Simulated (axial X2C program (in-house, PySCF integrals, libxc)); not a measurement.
## SgLi⁺: relativistic diatomic calculation

SgLi⁺. The reference is closed-shell SgLi⁺; the roots are vertical excitation energies. The distance is the PBE0 minimum at charge 1. Computed at this level: EOM-EE-CCSD, two-component X2C with atomic mean-field Coulomb and Gaunt terms, Sg dyall-acv3z, Li dyall-acv3z (cores contracted) (axial X2C program (in-house, PySCF integrals, libxc)).

### The input
```
{"zs": [106, 3], "q": 1, "bas": ["dyall-acv3z", "dyall-acv3z"], "r0": 2.76, "eom": "ee", "thr": -2.0, "nmax": 88}
```

The line is the task of a batch: nuclear charges, charge, bases, a first guess of the distance and further settings. This report covers the levels named above. The log is that of the reference distance 2.842 Å.

Launched within a batch (the task file carries these settings):
```bash
python <driver script> task.json out
```

### Output
```
two-component X2C + atomic mean field  HF
basis functions 282  fitting functions 1196  grid points 5085
iter        total energy     max residual
   1     -40655.648764585     1.15e+02
   2     -40657.411427772     1.04e+02
   3     -40658.760730620     8.74e+01
   4     -40659.634142469     6.98e+01
   5     -40660.690431422     4.10e+01
   6     -40661.284005122     8.53e+00
   7     -40661.336539816     4.34e+00
   8     -40661.366868715     2.69e+00
   9     -40661.388180796     2.85e+00
  10     -40661.421292660     2.40e+00
  11     -40661.436805054     2.52e+00
  12     -40661.446748009     8.35e-01
  13     -40661.451334436     5.09e-01
  14     -40661.453662695     5.51e-01
  15     -40661.455602431     3.59e-01
  16     -40661.457149419     2.72e-01
  17     -40661.458261579     4.11e-01
  18     -40661.458978957     2.39e-01
  19     -40661.459378806     1.41e-01
  20     -40661.459548630     1.02e-01
  21     -40661.459628460     1.04e-01
  22     -40661.459670180     3.42e-02
  23     -40661.459687312     2.12e-02
  24     -40661.459693913     2.82e-02
  25     -40661.459697885     1.18e-02
  26     -40661.459699785     7.67e-03
  27     -40661.459700516     6.72e-03
  28     -40661.459700867     4.38e-03
  29     -40661.459701082     2.44e-03
  30     -40661.459701226     3.74e-03
  31     -40661.459701308     2.52e-03
  32     -40661.459701347     8.79e-04
  33     -40661.459701364     7.28e-04
  34     -40661.459701372     1.09e-03
  35     -40661.459701375     2.45e-04
  36     -40661.459701376     1.64e-04
  37     -40661.459701377     2.40e-04
  38     -40661.459701377     1.36e-04
  39     -40661.459701377     6.68e-05
  40     -40661.459701377     7.28e-05
  41     -40661.459701377     4.84e-05
  42     -40661.459701377     1.85e-05
  43     -40661.459701377     2.29e-05
  44     -40661.459701377     2.00e-05
  45     -40661.459701377     6.24e-06
  46     -40661.459701377     3.63e-06
  47     -40661.459701377     4.25e-06
  48     -40661.459701377     1.01e-06
converged
one-electron -54912.93480245  Coulomb 14875.37164054  exact exchange -632.13671253  xc functional 0.00000000  nuclear repulsion 59.21124316  atomic mean-field constant -50.97107009
correlated 14  virtual 354  natural virtual 88  E(MP2) -0.367402851  MP2 remainder -0.077014513
iter   CCSD correlation   residual
   1     -0.282275888   1.49e-01
   2     -0.293364544   7.98e-02
   3     -0.295897181   3.98e-02
   4     -0.296014012   1.84e-02
   5     -0.296496876   1.08e-02
   6     -0.296588016   5.72e-03
   7     -0.296609313   2.45e-03
   8     -0.296647011   1.15e-03
   9     -0.296623984   6.09e-04
  10     -0.296629744   3.54e-04
  11     -0.296627077   2.31e-04
  12     -0.296630001   1.45e-04
  13     -0.296630482   7.87e-05
  14     -0.296630590   4.40e-05
  15     -0.296630546   2.38e-05
  16     -0.296630586   1.08e-05
  17     -0.296630600   5.24e-06
(T) -0.013461356696314819  T1 0.0271  D1 0.0634  max T2 0.072
EOM-EE-CCSD roots
2*Omega      energy/Eh   energy/eV  one-particle weight
    0       0.03166309      0.8616      0.963
    0       0.06572912      1.7886      0.948
    0       0.07230509      1.9675      0.898
    0       0.07323100      1.9927      0.936
    0       0.08179245      2.2257      0.916
    2       0.03540079      0.9633      0.963
    2       0.06347285      1.7272      0.931
    2       0.06859377      1.8665      0.930
    2       0.07699027      2.0950      0.924
    4       0.05832528      1.5871      0.934
    4       0.07398014      2.0131      0.913
    4       0.07570706      2.0601      0.938
    6       0.06977123      1.8986      0.941
```

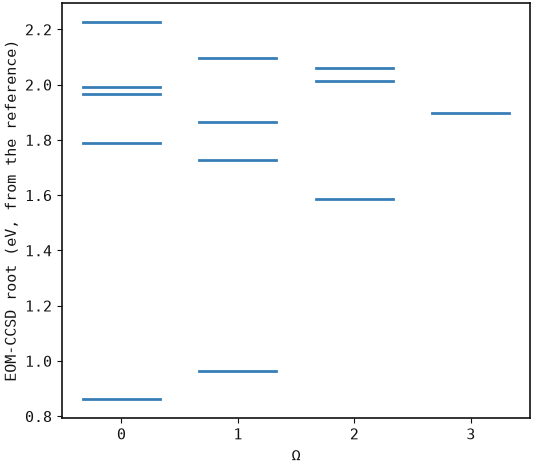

Figure 1. EOM-CCSD roots by Ω at 2.84 Å. The lowest has Ω = 0 and lies at 0.862 eV, with one-particle weight 0.96.

### Results in brief

- outcome: converged
- HF energy of the reference SgLi⁺: −40661.45970 hartree
- MP2 energy of the reference SgLi⁺: −40661.82710 hartree
- CCSD energy of the reference SgLi⁺ (with the MP2 share of the virtual spinors left out of the coupled-cluster step): −40661.83335 hartree
- CCSD(T) energy of the reference SgLi⁺: −40661.84681 hartree
- T1 diagnostic (spinor form; for a closed shell √2 times the usual value): 0.027
- hardware: 1 thread of Arm Neoverse N1, 16 GiB of memory available, shared host
- wall time: 2 min
- peak memory: 0.9 GiB
